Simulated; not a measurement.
MgO (slab)

```
CELL_PARAMETERS angstrom
3.30600 0.00000 0.00000
-1.65300 2.86308 0.00000
0.00000 0.00000 28.00000
ATOMIC_POSITIONS crystal
Mg 0.33333 0.66667 0.50511
O 0.66667 0.33333 0.49489
```

A point of a scan over the structure, not its minimum; not relaxed (largest force 1.4 eV/Å).

These are results of DFT PBE, scalar-relativistic, plane waves, PAW, not measurements.

The density is the valence pseudo-density of a PAW calculation; it isn't the true density close to the nuclei.

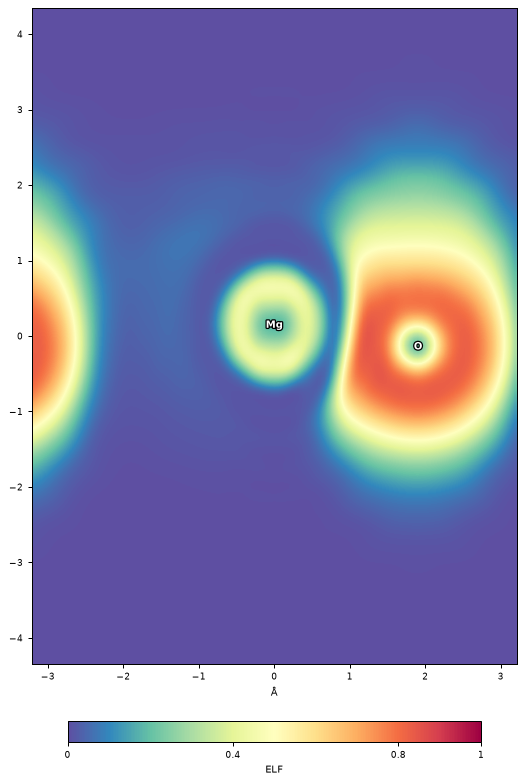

Figure 1. Electron localisation function on the (110) plane of the calculation cell, a cut from vacuum to vacuum.

Q: Read the bonding off the picture.

A: The section cuts through Mg and O sites. Mg–O (1.93 Å): the ELF peaks at about 0.85 in the valence shell of O, 0.7 Å from its nucleus, and is about 0.35 at the midpoint: a closed-shell, largely ionic contact.

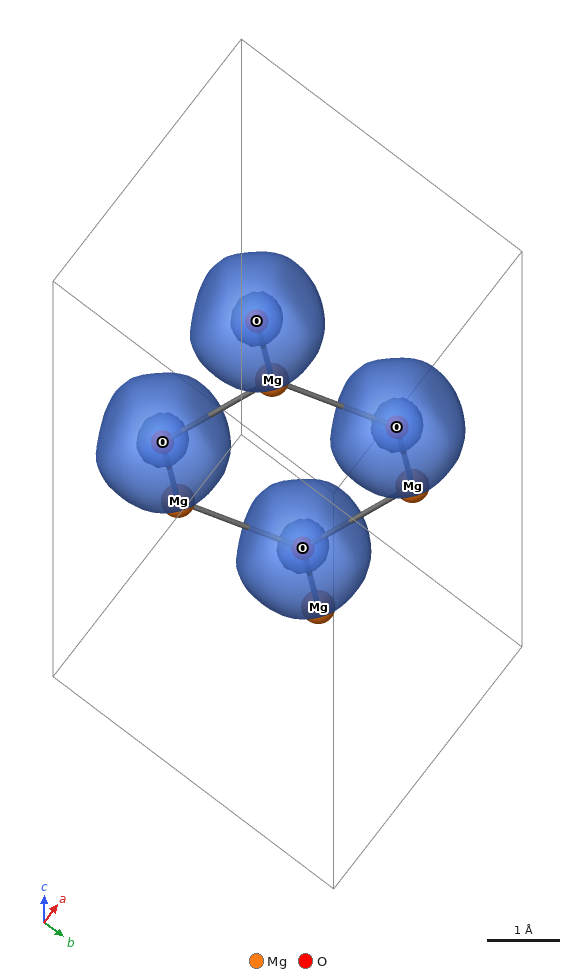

Figure 2. Isosurface of the electron localisation function at 0.7 (blue), seen at an oblique angle. Core shells and regions of very low density are left out. Sticks mark near contacts.

Q: Where are the electrons localised?

A: The surface consists of one region wrapped around O (its valence shell), counted in one cell of 2 atoms. Counts are for one cell; the picture repeats the cell along the surface.

Q: Metal or insulator at this level of theory?

A: It is gapped, with a Kohn–Sham gap of 2.7 eV on the k-point mesh, an upper bound to the gap of this method.

Timing: the PBE single point behind this (2 atoms in its input) took 2.9 s (wall time) on 4 threads of Arm Neoverse N1, with a peak memory of 0.46 GiB. Launch command: `dft run input.yaml --threads 4 --pin off --max-ram 12288MiB --backend cpu --events-out ev --progress --plain --runs-dir out`. The host was shared, so the time is rough. The program was a development build.
